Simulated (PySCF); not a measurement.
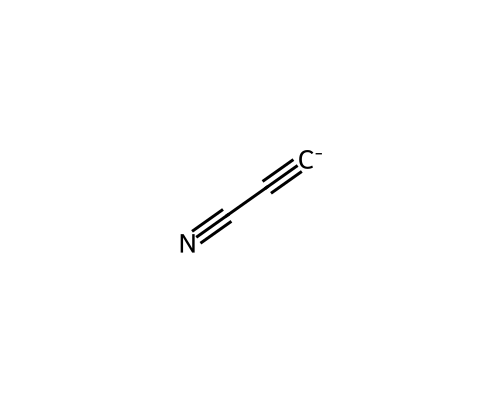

Structural formula above. The species has charge −1 and is a spin singlet. The computed structure is the end point of a PBE0-D3(BJ)/def2-TZVP optimisation. No frequency run is at hand to confirm it as a minimum.

What does the molecule look like in three dimensions?

It has 4 atoms: 3 carbon and 1 nitrogen (C₃N⁻). As SMILES it reads `[C-]#CC#N`. Among its groups: nitrile. The point group is C∞v. All atoms lie on one line. Coordination: 2 C linear.

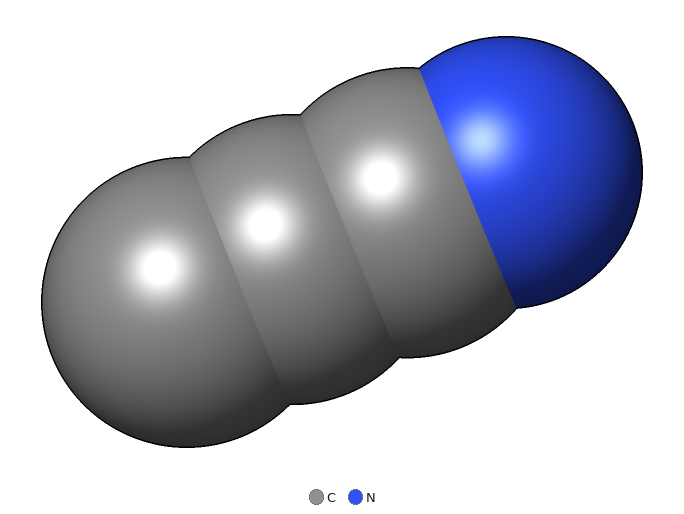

Run time: the PBE0-D3(BJ)/def2-TZVP geometry optimisation behind this (4 atoms in its input) needed 42 s of wall time on one thread of Arm Neoverse N1, with a peak memory of 0.46 GiB. The host was shared with other jobs.
